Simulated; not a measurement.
```xyz
18

Si   -0.0982    0.7007   -0.0304
C     0.2972   -1.6926    0.0705
C    -0.5184    0.4531   -1.8374
C    -1.3180    0.4582    1.3688
H     0.0060    2.2232   -0.0200
H     1.3951   -0.5911    0.4047
N     1.7178    0.5048    0.4557
H     0.8562   -2.1892   -0.7347
H    -0.7603   -1.8591   -0.1505
H     0.4970   -2.2534    0.9953
H    -1.2236    1.2279   -2.1515
H     0.3872    0.5872   -2.4387
H    -0.9264   -0.5314   -2.0623
H    -0.7770    0.4035    2.3193
H    -1.9941    1.3146    1.4282
H    -1.8952   -0.4610    1.2718
H     1.9708    0.8955    1.3571
H     2.3838    0.8091   -0.2458
```

A transition-state structure; geometry: PBE0-D4/def2-TZVP.

The calculation used RKS PBE0-D4/def2-TZVPP.

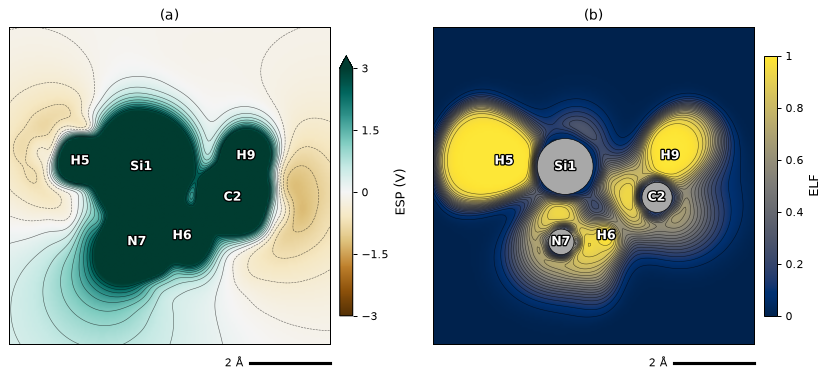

C2H10NSi···CH3. (a) molecular electrostatic potential; (b) ELF on the plane of atoms H5, Si1 and N7. Grey discs cover the atomic cores in the ELF map.

Q: Describe what can be read from this map.

A: The plane passes through Si, C, H and N nuclei.
C2···H6 (1.59 Å): the ELF climbs to about 0.90 towards the hydrogen, whose own shell it is.
Si–N (1.89 Å): the ELF peaks at about 0.95 between the atoms; a shared but strongly polarised pair.
C–H (1.09 Å): the ELF climbs to about 1 towards the hydrogen (an ordinary covalent bond to hydrogen).
Si–H (1.53 Å): the ELF climbs to about 1 towards the hydrogen.
Outside the dense part of the complex the potential is most negative (−1.3 V) near C2.

Time and hardware: the PBE0-D4/def2-TZVPP run behind this (18 atoms in its input) needed 3 s on one NVIDIA H100 GPU, with 4 threads of AMD EPYC 7R13. Launch command: `dft run in.yaml --threads 4 --pin off --events-out ev --progress --plain --max-ram 46080MiB --backend cuda --devices 0, --max-vram 37GiB`. The host and GPU were shared, and the program was a development build.
